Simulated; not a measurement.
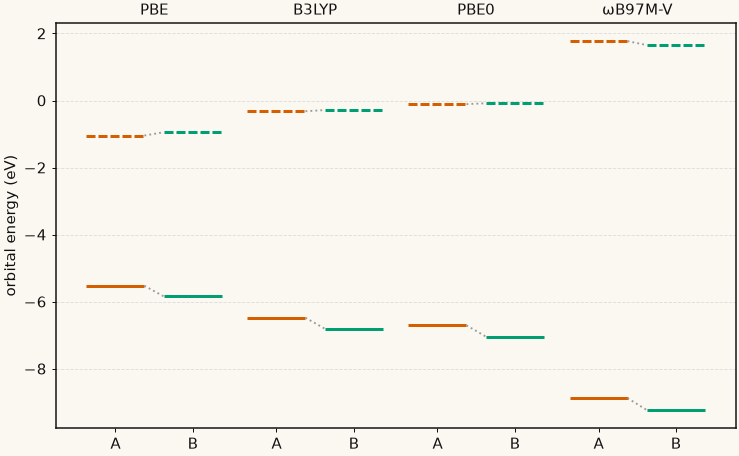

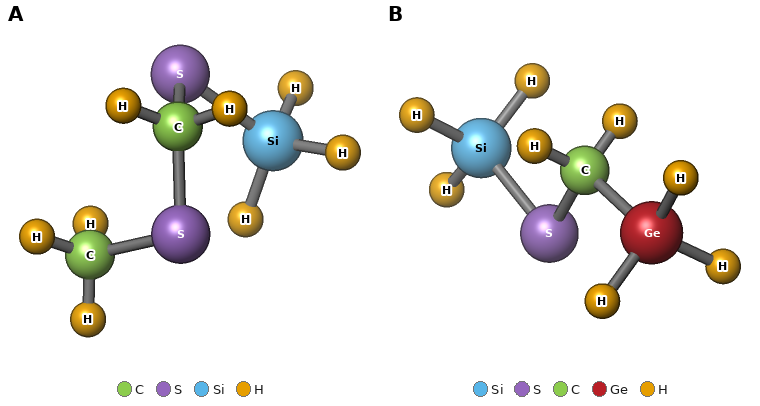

One change: A, C₂H₈S₂Si (SMILES CSCS[SiH3]), becomes B, CH₈GeSSi (SMILES [SiH3]S[CH2][GeH3]). CH₃S (bound through S) on C is replaced by GeH₃. HOMO (solid) and LUMO (dashed) computed in def2-TZVPP at PBE0-D4/def2-TZVP geometries, both minima by their frequencies, gas phase. Empty levels above zero depend strongly on the basis.

Question: What does the change do to HOMO and LUMO?

Answer: PBE: the HOMO falls by 0.32 eV, the LUMO rises by 0.10 eV, and the separation goes from 4.48 to 4.89 eV. B3LYP: the HOMO falls by 0.33 eV, the LUMO rises by 0.03 eV, and the separation goes from 6.16 to 6.52 eV. PBE0: the HOMO falls by 0.33 eV, the LUMO rises by 0.03 eV, and the separation goes from 6.60 to 6.96 eV. ωB97M-V: the HOMO falls by 0.36 eV, the LUMO falls by 0.12 eV, and the separation goes from 10.65 to 10.88 eV.

Question: Do the functionals agree on the effect?

Answer: Not on every direction; the HOMO shift lies between −0.36 and −0.32 eV and the LUMO shift between −0.12 and 0.10 eV, while the separations themselves differ by up to 6.2 eV between functionals.

Known limits of this run: one conformer of each flexible molecule.
